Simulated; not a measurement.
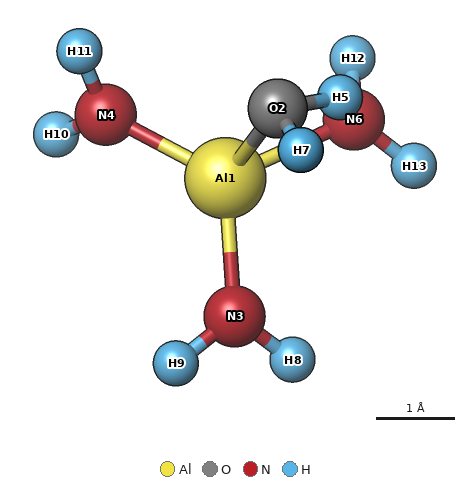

Figure 1. The structure as given in the input (ball-and-stick view, seen on its broad side; atoms are numbered from 1 in the order of the input). Sticks mark near contacts. Bond lengths as drawn: Al–N 1.79 to 1.93 Å, Al–O 1.95 Å, H–N 1.01 to 1.02 Å and H–O 0.97 to 1.13 Å.

## Run report: AlN$_{3}$H$_{8}$O, molecular dynamics (part 1 of 3)

The run: molecular dynamics of AlN$_{3}$H$_{8}$O. Method and program: RKS B3LYP/def2-SVP.

It belongs to a series of runs on one base structure; here: dynamics from the highest image of the converged band. Figures and captions count atoms from 1; the log counts them from 0 in places.

What the program printed:
```
Engine: dft, aarch64-unknown-linux-gnu
Functional definition: B3LYP
  parameter a0 = 0.2
  parameter ax = 0.72
  parameter ac = 0.81
  exchange = (1 - a0 - ax)*slater_x + ax*b88_x + a0*exact_x
  correlation = (1 - ac)*vwn_rpa_c + ac*lyp_c
1219 factors; integrals over basis functions are off by at most 4.6e-4 eV
mean field evaluation 1: about -13220.8110 eV, gradient 1.0e2 eV
mean field evaluation 2: about -13195.1094 eV, gradient 1.4e2 eV
mean field evaluation 4: about -13241.2577 eV, gradient 8.1e0 eV
mean field evaluation 8: about -13241.3954 eV, gradient 7.8e-2 eV
mean field evaluation 16: about -13241.3954 eV, gradient 4.8e-6 eV
mean field -13241.39541827 eV, -486.6123062811 hartree, gradient 4.9e-6 eV, S^2 0.000000; 0 other end points of the search recorded, 0 dependent functions left out
the calculation of the forces begins
reference -13241.39569819 eV, -486.6123165682 hartree; 25, 25 occupied and 89, 89 virtual orbitals, 1219 factors
md step     0: t =     0.00 fs  T =   300.0 K  F+E_penalty+E_count = -13241.39541827 eV  E_kin = 0.426558 eV  conserved = -13240.96886027 eV  (27 SCF iters)
these checks for a lower state are left out or cut short: starts, cluster_reference, orbital_swaps, neighbouring_geometries, increment
1219 factors; integrals over basis functions are off by at most 4.1e-4 eV
mean field -13241.38189926 eV, -486.6118094669 hartree, gradient 4.9e-5 eV, S^2 0.000000; 0 other end points of the search recorded, 0 dependent functions left out
the calculation of the forces begins
reference -13241.38217895 eV, -486.6118197453 hartree; 25, 25 occupied and 89, 89 virtual orbitals, 1219 factors
md step     1: t =     0.50 fs  T =   290.6 K  F+E_penalty+E_count = -13241.38189926 eV  E_kin = 0.413167 eV  conserved = -13240.96873190 eV  (25 SCF iters)
[... from here on the SCF iterations and repeated set-up lines of each step are left out, up to the last step ...]
md step     2: t =     1.00 fs  T =   265.4 K  F+E_penalty+E_count = -13241.34521600 eV  E_kin = 0.377372 eV  conserved = -13240.96784414 eV  (25 SCF iters)
md step     3: t =     1.50 fs  T =   234.4 K  F+E_penalty+E_count = -13241.29986778 eV  E_kin = 0.333281 eV  conserved = -13240.96658632 eV  (25 SCF iters)
md step     4: t =     2.00 fs  T =   210.7 K  F+E_penalty+E_count = -13241.26539844 eV  E_kin = 0.299622 eV  conserved = -13240.96577646 eV  (25 SCF iters)
md step     5: t =     2.50 fs  T =   202.7 K  F+E_penalty+E_count = -13241.25424745 eV  E_kin = 0.288254 eV  conserved = -13240.96599345 eV  (25 SCF iters)
md step     6: t =     3.00 fs  T =   208.5 K  F+E_penalty+E_count = -13241.26338534 eV  E_kin = 0.296393 eV  conserved = -13240.96699281 eV  (25 SCF iters)
md step     7: t =     3.50 fs  T =   217.9 K  F+E_penalty+E_count = -13241.27775586 eV  E_kin = 0.309766 eV  conserved = -13240.96798967 eV  (25 SCF iters)
md step     8: t =     4.00 fs  T =   220.3 K  F+E_penalty+E_count = -13241.28169552 eV  E_kin = 0.313290 eV  conserved = -13240.96840591 eV  (25 SCF iters)
md step     9: t =     4.50 fs  T =   210.8 K  F+E_penalty+E_count = -13241.26786123 eV  E_kin = 0.299672 eV  conserved = -13240.96818903 eV  (24 SCF iters)
md step    10: t =     5.00 fs  T =   190.6 K  F+E_penalty+E_count = -13241.23862689 eV  E_kin = 0.271019 eV  conserved = -13240.96760790 eV  (25 SCF iters)
md step    11: t =     5.50 fs  T =   165.6 K  F+E_penalty+E_count = -13241.20239090 eV  E_kin = 0.235429 eV  conserved = -13240.96696192 eV  (25 SCF iters)
md step    12: t =     6.00 fs  T =   142.5 K  F+E_penalty+E_count = -13241.16899981 eV  E_kin = 0.202549 eV  conserved = -13240.96645124 eV  (25 SCF iters)
md step    13: t =     6.50 fs  T =   126.8 K  F+E_penalty+E_count = -13241.14644861 eV  E_kin = 0.180270 eV  conserved = -13240.96617882 eV  (25 SCF iters)
md step    14: t =     7.00 fs  T =   121.6 K  F+E_penalty+E_count = -13241.13904816 eV  E_kin = 0.172858 eV  conserved = -13240.96619028 eV  (26 SCF iters)
md step    15: t =     7.50 fs  T =   126.7 K  F+E_penalty+E_count = -13241.14658239 eV  E_kin = 0.180087 eV  conserved = -13240.96649496 eV  (26 SCF iters)
md step    16: t =     8.00 fs  T =   138.6 K  F+E_penalty+E_count = -13241.16417338 eV  E_kin = 0.197118 eV  conserved = -13240.96705578 eV  (26 SCF iters)
md step    17: t =     8.50 fs  T =   151.4 K  F+E_penalty+E_count = -13241.18300360 eV  E_kin = 0.215248 eV  conserved = -13240.96775588 eV  (26 SCF iters)
md step    18: t =     9.00 fs  T =   157.5 K  F+E_penalty+E_count = -13241.19236162 eV  E_kin = 0.223997 eV  conserved = -13240.96836429 eV  (25 SCF iters)
md step    19: t =     9.50 fs  T =   151.1 K  F+E_penalty+E_count = -13241.18341479 eV  E_kin = 0.214862 eV  conserved = -13240.96855233 eV  (25 SCF iters)
md step    20: t =    10.00 fs  T =   131.0 K  F+E_penalty+E_count = -13241.15424122 eV  E_kin = 0.186199 eV  conserved = -13240.96804264 eV  (27 SCF iters)
md step    21: t =    10.50 fs  T =   103.2 K  F+E_penalty+E_count = -13241.11367550 eV  E_kin = 0.146772 eV  conserved = -13240.96690379 eV  (27 SCF iters)
md step    22: t =    11.00 fs  T =    80.1 K  F+E_penalty+E_count = -13241.07969119 eV  E_kin = 0.113950 eV  conserved = -13240.96574137 eV  (27 SCF iters)
md step    23: t =    11.50 fs  T =    73.6 K  F+E_penalty+E_count = -13241.07004982 eV  E_kin = 0.104682 eV  conserved = -13240.96536789 eV  (23 SCF iters)
md step    24: t =    12.00 fs  T =    87.4 K  F+E_penalty+E_count = -13241.09040275 eV  E_kin = 0.124338 eV  conserved = -13240.96606469 eV  (27 SCF iters)
md step    25: t =    12.50 fs  T =   114.6 K  F+E_penalty+E_count = -13241.13022592 eV  E_kin = 0.162924 eV  conserved = -13240.96730227 eV  (26 SCF iters)
md step    26: t =    13.00 fs  T =   142.2 K  F+E_penalty+E_count = -13241.17042834 eV  E_kin = 0.202135 eV  conserved = -13240.96829314 eV  (25 SCF iters)
md step    27: t =    13.50 fs  T =   159.3 K  F+E_penalty+E_count = -13241.19506394 eV  E_kin = 0.226438 eV  conserved = -13240.96862641 eV  (25 SCF iters)
md step    28: t =    14.00 fs  T =   161.5 K  F+E_penalty+E_count = -13241.19798680 eV  E_kin = 0.229629 eV  conserved = -13240.96835760 eV  (25 SCF iters)
md step    29: t =    14.50 fs  T =   151.1 K  F+E_penalty+E_count = -13241.18257612 eV  E_kin = 0.214826 eV  conserved = -13240.96774972 eV  (25 SCF iters)
md step    30: t =    15.00 fs  T =   134.3 K  F+E_penalty+E_count = -13241.15795243 eV  E_kin = 0.190898 eV  conserved = -13240.96705475 eV  (25 SCF iters)
md step    31: t =    15.50 fs  T =   118.5 K  F+E_penalty+E_count = -13241.13499454 eV  E_kin = 0.168546 eV  conserved = -13240.96644813 eV  (26 SCF iters)
md step    32: t =    16.00 fs  T =   110.6 K  F+E_penalty+E_count = -13241.12336332 eV  E_kin = 0.157312 eV  conserved = -13240.96605120 eV  (26 SCF iters)
md step    33: t =    16.50 fs  T =   114.9 K  F+E_penalty+E_count = -13241.12938762 eV  E_kin = 0.163427 eV  conserved = -13240.96596043 eV  (25 SCF iters)
md step    34: t =    17.00 fs  T =   132.4 K  F+E_penalty+E_count = -13241.15446962 eV  E_kin = 0.188227 eV  conserved = -13240.96624251 eV  (25 SCF iters)
md step    35: t =    17.50 fs  T =   159.8 K  F+E_penalty+E_count = -13241.19411958 eV  E_kin = 0.227231 eV  conserved = -13240.96688837 eV  (25 SCF iters)
md step    36: t =    18.00 fs  T =   190.3 K  F+E_penalty+E_count = -13241.23830212 eV  E_kin = 0.270552 eV  conserved = -13240.96774999 eV  (25 SCF iters)
md step    37: t =    18.50 fs  T =   214.8 K  F+E_penalty+E_count = -13241.27397603 eV  E_kin = 0.305466 eV  conserved = -13240.96851044 eV  (25 SCF iters)
md step    38: t =    19.00 fs  T =   226.0 K  F+E_penalty+E_count = -13241.29011619 eV  E_kin = 0.321356 eV  conserved = -13240.96875980 eV  (25 SCF iters)
md step    39: t =    19.50 fs  T =   222.0 K  F+E_penalty+E_count = -13241.28385571 eV  E_kin = 0.315624 eV  conserved = -13240.96823176 eV  (25 SCF iters)
md step    40: t =    20.00 fs  T =   208.8 K  F+E_penalty+E_count = -13241.26406716 eV  E_kin = 0.296941 eV  conserved = -13240.96712579 eV  (25 SCF iters)
md step    41: t =    20.50 fs  T =   198.1 K  F+E_penalty+E_count = -13241.24785777 eV  E_kin = 0.281691 eV  conserved = -13240.96616659 eV  (25 SCF iters)
md step    42: t =    21.00 fs  T =   199.4 K  F+E_penalty+E_count = -13241.24966064 eV  E_kin = 0.283580 eV  conserved = -13240.96608017 eV  (25 SCF iters)
md step    43: t =    21.50 fs  T =   213.7 K  F+E_penalty+E_count = -13241.27069161 eV  E_kin = 0.303794 eV  conserved = -13240.96689722 eV  (27 SCF iters)
md step    44: t =    22.00 fs  T =   232.5 K  F+E_penalty+E_count = -13241.29846648 eV  E_kin = 0.330513 eV  conserved = -13240.96795348 eV  (25 SCF iters)
md step    45: t =    22.50 fs  T =   244.6 K  F+E_penalty+E_count = -13241.31641354 eV  E_kin = 0.347850 eV  conserved = -13240.96856312 eV  (25 SCF iters)
md step    46: t =    23.00 fs  T =   243.2 K  F+E_penalty+E_count = -13241.31424381 eV  E_kin = 0.345742 eV  conserved = -13240.96850177 eV  (25 SCF iters)
md step    47: t =    23.50 fs  T =   227.8 K  F+E_penalty+E_count = -13241.29185775 eV  E_kin = 0.323912 eV  conserved = -13240.96794566 eV  (25 SCF iters)
md step    48: t =    24.00 fs  T =   203.9 K  F+E_penalty+E_count = -13241.25711756 eV  E_kin = 0.289919 eV  conserved = -13240.96719854 eV  (26 SCF iters)
md step    49: t =    24.50 fs  T =   179.2 K  F+E_penalty+E_count = -13241.22129384 eV  E_kin = 0.254776 eV  conserved = -13240.96651753 eV  (26 SCF iters)
md step    50: t =    25.00 fs  T =   161.0 K  F+E_penalty+E_count = -13241.19494155 eV  E_kin = 0.228870 eV  conserved = -13240.96607111 eV  (26 SCF iters)
md step    51: t =    25.50 fs  T =   154.1 K  F+E_penalty+E_count = -13241.18506734 eV  E_kin = 0.219114 eV  conserved = -13240.96595359 eV  (26 SCF iters)
md step    52: t =    26.00 fs  T =   159.9 K  F+E_penalty+E_count = -13241.19351401 eV  E_kin = 0.227314 eV  conserved = -13240.96620049 eV  (25 SCF iters)
md step    53: t =    26.50 fs  T =   175.5 K  F+E_penalty+E_count = -13241.21638229 eV  E_kin = 0.249596 eV  conserved = -13240.96678663 eV  (24 SCF iters)
md step    54: t =    27.00 fs  T =   194.8 K  F+E_penalty+E_count = -13241.24453458 eV  E_kin = 0.276931 eV  conserved = -13240.96760408 eV  (25 SCF iters)
md step    55: t =    27.50 fs  T =   208.9 K  F+E_penalty+E_count = -13241.26550233 eV  E_kin = 0.297075 eV  conserved = -13240.96842706 eV  (25 SCF iters)
md step    56: t =    28.00 fs  T =   209.8 K  F+E_penalty+E_count = -13241.26722393 eV  E_kin = 0.298317 eV  conserved = -13240.96890700 eV  (25 SCF iters)
md step    57: t =    28.50 fs  T =   193.3 K  F+E_penalty+E_count = -13241.24347980 eV  E_kin = 0.274799 eV  conserved = -13240.96868045 eV  (25 SCF iters)
md step    58: t =    29.00 fs  T =   162.8 K  F+E_penalty+E_count = -13241.19914393 eV  E_kin = 0.231495 eV  conserved = -13240.96764854 eV  (25 SCF iters)
md step    59: t =    29.50 fs  T =   130.0 K  F+E_penalty+E_count = -13241.15105751 eV  E_kin = 0.184792 eV  conserved = -13240.96626527 eV  (25 SCF iters)
md step    60: t =    30.00 fs  T =   109.2 K  F+E_penalty+E_count = -13241.12072280 eV  E_kin = 0.155320 eV  conserved = -13240.96540271 eV  (25 SCF iters)
md step    61: t =    30.50 fs  T =   109.5 K  F+E_penalty+E_count = -13241.12132731 eV  E_kin = 0.155672 eV  conserved = -13240.96565537 eV  (25 SCF iters)
md step    62: t =    31.00 fs  T =   128.2 K  F+E_penalty+E_count = -13241.14909831 eV  E_kin = 0.182308 eV  conserved = -13240.96678989 eV  (25 SCF iters)
md step    63: t =    31.50 fs  T =   153.7 K  F+E_penalty+E_count = -13241.18662175 eV  E_kin = 0.218594 eV  conserved = -13240.96802762 eV  (25 SCF iters)
md step    64: t =    32.00 fs  T =   172.7 K  F+E_penalty+E_count = -13241.21430878 eV  E_kin = 0.245575 eV  conserved = -13240.96873428 eV  (25 SCF iters)
md step    65: t =    32.50 fs  T =   176.9 K  F+E_penalty+E_count = -13241.22022747 eV  E_kin = 0.251485 eV  conserved = -13240.96874222 eV  (27 SCF iters)
md step    66: t =    33.00 fs  T =   165.3 K  F+E_penalty+E_count = -13241.20319524 eV  E_kin = 0.234969 eV  conserved = -13240.96822651 eV  (25 SCF iters)
md step    67: t =    33.50 fs  T =   142.8 K  F+E_penalty+E_count = -13241.17048211 eV  E_kin = 0.203009 eV  conserved = -13240.96747301 eV  (25 SCF iters)
md step    68: t =    34.00 fs  T =   117.3 K  F+E_penalty+E_count = -13241.13346699 eV  E_kin = 0.166727 eV  conserved = -13240.96674032 eV  (25 SCF iters)
md step    69: t =    34.50 fs  T =    96.6 K  F+E_penalty+E_count = -13241.10349736 eV  E_kin = 0.137284 eV  conserved = -13240.96621367 eV  (25 SCF iters)
md step    70: t =    35.00 fs  T =    86.4 K  F+E_penalty+E_count = -13241.08882097 eV  E_kin = 0.122817 eV  conserved = -13240.96600435 eV  (26 SCF iters)
md step    71: t =    35.50 fs  T =    89.0 K  F+E_penalty+E_count = -13241.09271393 eV  E_kin = 0.126556 eV  conserved = -13240.96615811 eV  (26 SCF iters)
md step    72: t =    36.00 fs  T =   102.7 K  F+E_penalty+E_count = -13241.11274254 eV  E_kin = 0.146091 eV  conserved = -13240.96665190 eV  (26 SCF iters)
md step    73: t =    36.50 fs  T =   122.3 K  F+E_penalty+E_count = -13241.14123299 eV  E_kin = 0.173862 eV  conserved = -13240.96737077 eV  (26 SCF iters)
md step    74: t =    37.00 fs  T =   140.1 K  F+E_penalty+E_count = -13241.16726683 eV  E_kin = 0.199186 eV  conserved = -13240.96808066 eV  (26 SCF iters)
md step    75: t =    37.50 fs  T =   149.1 K  F+E_penalty+E_count = -13241.18049428 eV  E_kin = 0.212043 eV  conserved = -13240.96845123 eV  (25 SCF iters)
md step    76: t =    38.00 fs  T =   146.3 K  F+E_penalty+E_count = -13241.17619114 eV  E_kin = 0.207979 eV  conserved = -13240.96821179 eV  (25 SCF iters)
md step    77: t =    38.50 fs  T =   134.8 K  F+E_penalty+E_count = -13241.15904759 eV  E_kin = 0.191622 eV  conserved = -13240.96742523 eV  (25 SCF iters)
md step    78: t =    39.00 fs  T =   123.2 K  F+E_penalty+E_count = -13241.14177728 eV  E_kin = 0.175171 eV  conserved = -13240.96660625 eV  (24 SCF iters)
md step    79: t =    39.50 fs  T =   120.2 K  F+E_penalty+E_count = -13241.13728903 eV  E_kin = 0.170938 eV  conserved = -13240.96635055 eV  (24 SCF iters)
md step    80: t =    40.00 fs  T =   128.9 K  F+E_penalty+E_count = -13241.14997220 eV  E_kin = 0.183222 eV  conserved = -13240.96674983 eV  (25 SCF iters)
md step    81: t =    40.50 fs  T =   145.5 K  F+E_penalty+E_count = -13241.17419028 eV  E_kin = 0.206824 eV  conserved = -13240.96736650 eV  (25 SCF iters)
md step    82: t =    41.00 fs  T =   163.6 K  F+E_penalty+E_count = -13241.20037096 eV  E_kin = 0.232580 eV  conserved = -13240.96779081 eV  (25 SCF iters)
md step    83: t =    41.50 fs  T =   178.1 K  F+E_penalty+E_count = -13241.22116812 eV  E_kin = 0.253206 eV  conserved = -13240.96796208 eV  (25 SCF iters)
md step    84: t =    42.00 fs  T =   186.4 K  F+E_penalty+E_count = -13241.23295571 eV  E_kin = 0.264980 eV  conserved = -13240.96797551 eV  (25 SCF iters)
md step    85: t =    42.50 fs  T =   187.8 K  F+E_penalty+E_count = -13241.23484111 eV  E_kin = 0.266988 eV  conserved = -13240.96785299 eV  (25 SCF iters)
md step    86: t =    43.00 fs  T =   183.4 K  F+E_penalty+E_count = -13241.22832877 eV  E_kin = 0.260758 eV  conserved = -13240.96757112 eV  (25 SCF iters)
md step    87: t =    43.50 fs  T =   176.0 K  F+E_penalty+E_count = -13241.21749453 eV  E_kin = 0.250317 eV  conserved = -13240.96717744 eV  (28 SCF iters)
md step    88: t =    44.00 fs  T =   169.7 K  F+E_penalty+E_count = -13241.20815952 eV  E_kin = 0.241350 eV  conserved = -13240.96680934 eV  (24 SCF iters)
md step    89: t =    44.50 fs  T =   168.2 K  F+E_penalty+E_count = -13241.20577277 eV  E_kin = 0.239147 eV  conserved = -13240.96662597 eV  (25 SCF iters)
md step    90: t =    45.00 fs  T =   173.2 K  F+E_penalty+E_count = -13241.21297759 eV  E_kin = 0.246245 eV  conserved = -13240.96673224 eV  (24 SCF iters)
md step    91: t =    45.50 fs  T =   183.5 K  F+E_penalty+E_count = -13241.22803376 eV  E_kin = 0.260906 eV  conserved = -13240.96712745 eV  (25 SCF iters)
md step    92: t =    46.00 fs  T =   195.0 K  F+E_penalty+E_count = -13241.24493156 eV  E_kin = 0.277259 eV  conserved = -13240.96767254 eV  (25 SCF iters)
md step    93: t =    46.50 fs  T =   202.2 K  F+E_penalty+E_count = -13241.25566243 eV  E_kin = 0.287567 eV  conserved = -13240.96809558 eV  (25 SCF iters)
md step    94: t =    47.00 fs  T =   201.4 K  F+E_penalty+E_count = -13241.25442732 eV  E_kin = 0.286334 eV  conserved = -13240.96809290 eV  (25 SCF iters)
md step    95: t =    47.50 fs  T =   193.1 K  F+E_penalty+E_count = -13241.24205790 eV  E_kin = 0.274492 eV  conserved = -13240.96756572 eV  (24 SCF iters)
md step    96: t =    48.00 fs  T =   183.0 K  F+E_penalty+E_count = -13241.22711186 eV  E_kin = 0.260271 eV  conserved = -13240.96684120 eV  (25 SCF iters)
md step    97: t =    48.50 fs  T =   178.8 K  F+E_penalty+E_count = -13241.22075199 eV  E_kin = 0.254232 eV  conserved = -13240.96652042 eV  (24 SCF iters)
md step    98: t =    49.00 fs  T =   183.6 K  F+E_penalty+E_count = -13241.22799389 eV  E_kin = 0.261095 eV  conserved = -13240.96689885 eV  (25 SCF iters)
md step    99: t =    49.50 fs  T =   194.0 K  F+E_penalty+E_count = -13241.24351387 eV  E_kin = 0.275901 eV  conserved = -13240.96761330 eV  (25 SCF iters)
md step   100: t =    50.00 fs  T =   203.1 K  F+E_penalty+E_count = -13241.25676693 eV  E_kin = 0.288724 eV  conserved = -13240.96804325 eV  (25 SCF iters)
md step   101: t =    50.50 fs  T =   206.0 K  F+E_penalty+E_count = -13241.26089483 eV  E_kin = 0.292947 eV  conserved = -13240.96794812 eV  (25 SCF iters)
md step   102: t =    51.00 fs  T =   203.2 K  F+E_penalty+E_count = -13241.25650405 eV  E_kin = 0.288923 eV  conserved = -13240.96758066 eV  (24 SCF iters)
md step   103: t =    51.50 fs  T =   197.7 K  F+E_penalty+E_count = -13241.24839828 eV  E_kin = 0.281098 eV  conserved = -13240.96730057 eV  (25 SCF iters)
md step   104: t =    52.00 fs  T =   192.2 K  F+E_penalty+E_count = -13241.24049027 eV  E_kin = 0.273268 eV  conserved = -13240.96722265 eV  (24 SCF iters)
md step   105: t =    52.50 fs  T =   187.6 K  F+E_penalty+E_count = -13241.23395099 eV  E_kin = 0.266727 eV  conserved = -13240.96722421 eV  (25 SCF iters)
md step   106: t =    53.00 fs  T =   184.0 K  F+E_penalty+E_count = -13241.22874744 eV  E_kin = 0.261576 eV  conserved = -13240.96717139 eV  (25 SCF iters)
md step   107: t =    53.50 fs  T =   181.8 K  F+E_penalty+E_count = -13241.22549572 eV  E_kin = 0.258427 eV  conserved = -13240.96706903 eV  (25 SCF iters)
md step   108: t =    54.00 fs  T =   181.7 K  F+E_penalty+E_count = -13241.22543748 eV  E_kin = 0.258406 eV  conserved = -13240.96703108 eV  (25 SCF iters)
md step   109: t =    54.50 fs  T =   184.0 K  F+E_penalty+E_count = -13241.22884308 eV  E_kin = 0.261675 eV  conserved = -13240.96716759 eV  (25 SCF iters)
md step   110: t =    55.00 fs  T =   187.1 K  F+E_penalty+E_count = -13241.23347807 eV  E_kin = 0.265994 eV  conserved = -13240.96748446 eV  (28 SCF iters)
md step   111: t =    55.50 fs  T =   187.6 K  F+E_penalty+E_count = -13241.23463929 eV  E_kin = 0.266800 eV  conserved = -13240.96783947 eV  (25 SCF iters)
md step   112: t =    56.00 fs  T =   182.4 K  F+E_penalty+E_count = -13241.22739627 eV  E_kin = 0.259415 eV  conserved = -13240.96798088 eV  (24 SCF iters)
md step   113: t =    56.50 fs  T =   170.6 K  F+E_penalty+E_count = -13241.21033418 eV  E_kin = 0.242629 eV  conserved = -13240.96770472 eV  (25 SCF iters)
```

The B3LYP/def2-SVP dynamics run behind this (13 atoms in its input) needed 9.4 min on 2 threads of Arm Neoverse V1, with a peak memory of 0.26 GiB. Launch command: `dft run input.yaml --threads 2 --pin off --max-ram 3072MiB --backend cpu --events-out ev --progress --plain --runs-dir out`. The host was shared, and the program was a development build.
